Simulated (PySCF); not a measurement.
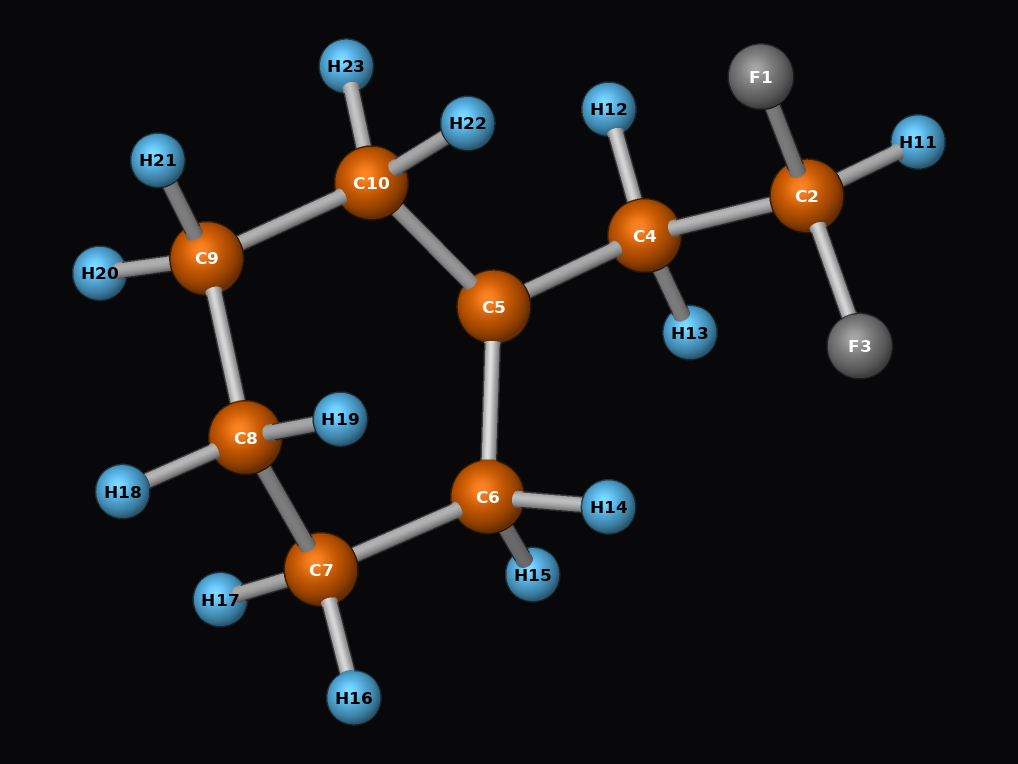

The questions are on ESP-fitted charges. The species has charge +1 and is a spin singlet. The geometry was computed by an optimisation with PBE0-D3(BJ)/def2-SVP. No frequency run is at hand to confirm it as a minimum. Method: PBE0/pcSseg-1 in chloroform (IEF-PCM) (PySCF 2.14.0).

> Which atom carries the highest charge (most positive or least negative)?

C5 (0.63 e).

> And the lowest?

C4 (−0.76 e).

List the ESP-fitted charges.

| atom | value (e) |
| --- | --- |
| F1 | −0.22 |
| C2 | 0.45 |
| F3 | −0.22 |
| C4 | −0.76 |
| C5 | 0.63 |
| C6 | −0.22 |
| C7 | −0.10 |
| C8 | −0.10 |
| C9 | −0.11 |
| C10 | −0.22 |
| H11 | 0.15 |
| H12 | 0.27 |
| H13 | 0.28 |
| H14 | 0.20 |
| H15 | 0.14 |
| H16 | 0.09 |
| H17 | 0.09 |
| H18 | 0.08 |
| H19 | 0.06 |
| H20 | 0.09 |
| H21 | 0.09 |
| H22 | 0.20 |
| H23 | 0.14 |

Timing: the PBE0/pcSseg-1 NMR shielding run behind this (23 atoms in its input) needed 2.5 min (wall time) on one thread of Intel Xeon at 2.5 GHz, with a peak memory of 1.3 GiB. The host was shared with other jobs, which can slow a run.
